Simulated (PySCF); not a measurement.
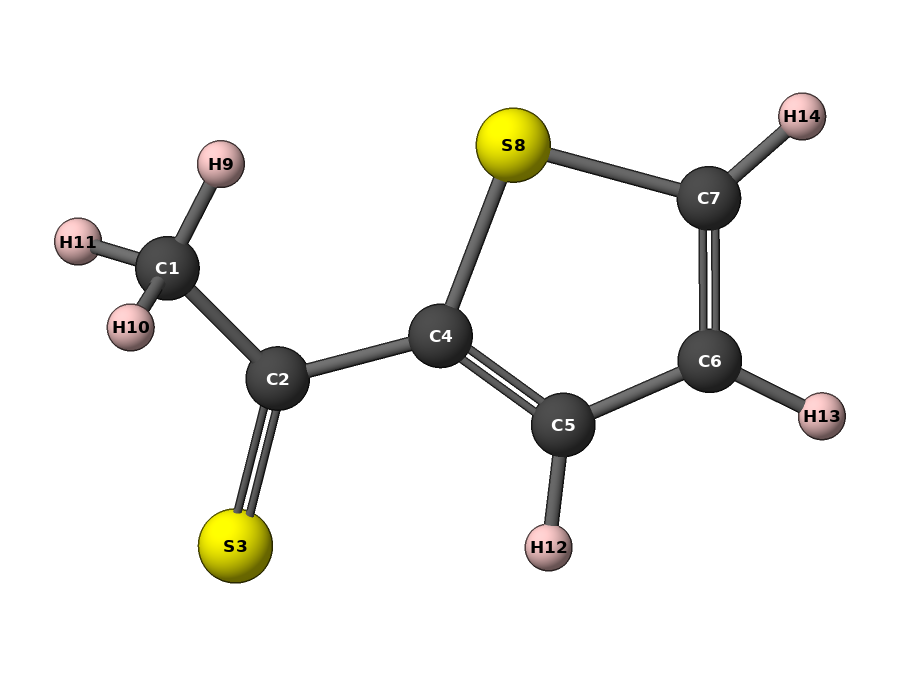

The questions are on isotropic NMR shieldings of the C atoms. Geometry: a frame of a GFN2-xTB molecular-dynamics simulation, not a minimum. Method: GIAO PBE0/pcSseg-1 NMR shielding, non-relativistic, gas phase (PySCF 2.14.0).

Which C atom is the most shielded (lowest chemical shift)?

Answer. C1 (149.7 ppm).

Which C atom is the least shielded (highest chemical shift)?

Answer. C2 (−55.0 ppm).

How wide is the range of C shifts?

Answer. 204.7 ppm.

Give the isotropic NMR shieldings of the C atoms atom by atom.

| atom | σ (ppm) |
| --- | --- |
| C1 | 149.7 |
| C2 | −55.0 |
| C4 | 27.4 |
| C5 | 51.7 |
| C6 | 40.7 |
| C7 | 24.5 |

Time and hardware: the PBE0/pcSseg-1 NMR shielding run behind this (14 atoms in its input) needed 48 s (wall time) on one thread (processor not recorded).
